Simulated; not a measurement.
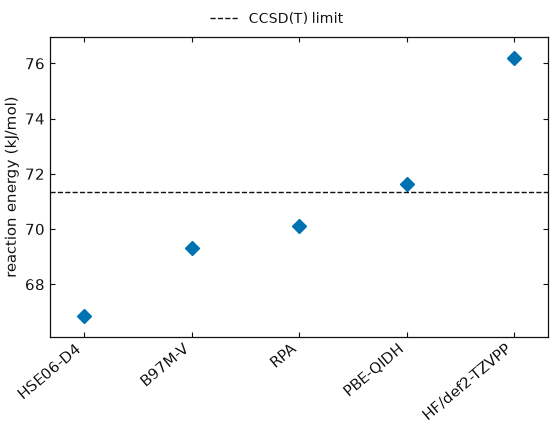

Electronic reaction energy of CH₇Al₂BO ([BH2][Al]([CH3])[O][AlH2]) + C₂H₇NO (CC(N)O) → CH₇AlBN ([BH2][Al]([CH3])[NH2]) + C₂H₇AlO₂ (CC(O)[O][AlH2]) (SMILES in brackets) at several levels (functionals in def2-TZVPP unless a basis is named), isolated molecules at PBE0-D4 triple-zeta geometries, minima by their frequencies, no zero-point or thermal terms. The line is frozen-core CCSD(T) at the basis limit (MP2 extrapolated from triple and quadruple zeta, plus CCSD(T) less MP2 in a smaller set). RPA and PBE-QIDH hold a correlation term that converges slowly with the basis, so part of the distance to the limit is basis error. No dispersion term is added to PBE-QIDH.

What range do the values span, the line included?

From 66.8 kJ/mol (HSE06-D4) to 76.2 kJ/mol (HF/def2-TZVPP).

Which level comes closest to the line (CCSD(T) limit), and which misses most?

Closest PBE-QIDH (71.6 kJ/mol), against 71.4 kJ/mol; farthest HF/def2-TZVPP (76.2 kJ/mol).

Caveats: one conformer of each flexible molecule.
